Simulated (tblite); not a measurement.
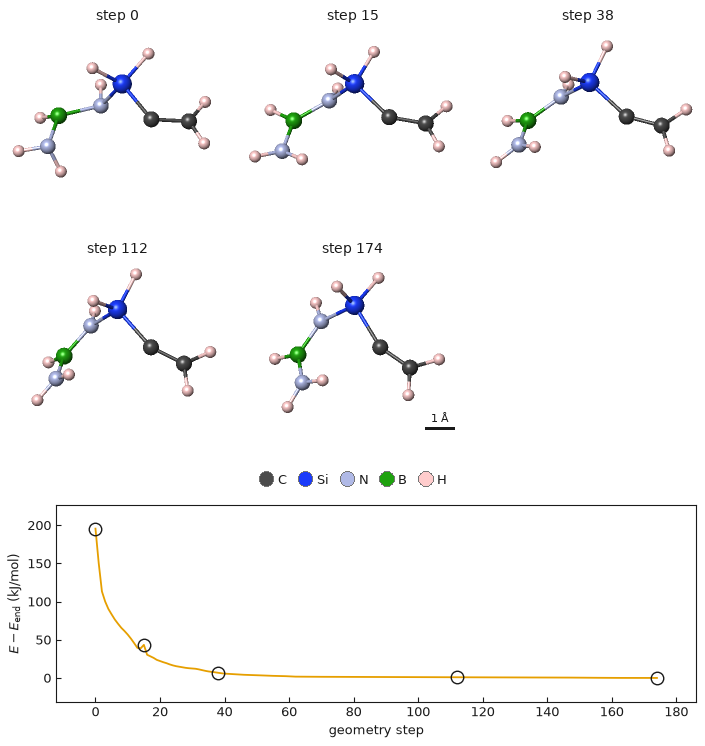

Frames of a relaxation of C$_{2}$H$_{8}$BN$_{2}$Si (multiplicity 2), marked on the history of the run. Style: ball-and-stick. Shown at a tilt.

Computed with GFN2-xTB geometry optimisation, gas phase in tblite 0.8.0. 

What happens along the run?

The energy falls by 195.6 kJ/mol in 174 geometry steps. An H atom moves most after the best rigid fit: 1.52 Å. By element the largest moves are H 1.52 Å, N 0.80 Å, C 0.68 Å, Si 0.46 Å, B 0.31 Å. Among the contacts that change: B–N 1.533 → 1.393 Å, B–N 1.538 → 1.423 Å, H–N 1.059 → 1.007 Å, N–Si 1.778 → 1.732 Å. Among the angles between lasting bonds that change: C–C–Si 122.7° → 155.1°, Si–N–B 112.5° → 131.0°, B–N–H 106.5° → 124.3°. Among other motions, groups turn about C–Si by about 25°. From step 0 to 15: an H atom moves most (0.82 Å), energy −152.2 kJ/mol. From step 15 to 38: an H atom moves most (0.51 Å), energy −36.6 kJ/mol. From step 38 to 112: H atoms move most (0.49 Å), energy −5.89 kJ/mol. From step 112 to 174: an H atom moves most (0.76 Å), energy −0.81 kJ/mol.

Run time: the GFN2-xTB geometry optimisation behind this (14 atoms in its input) took 0.72 s of wall time on one thread of Arm Neoverse V2, with a peak memory of 0.18 GiB. The host was shared with other jobs.
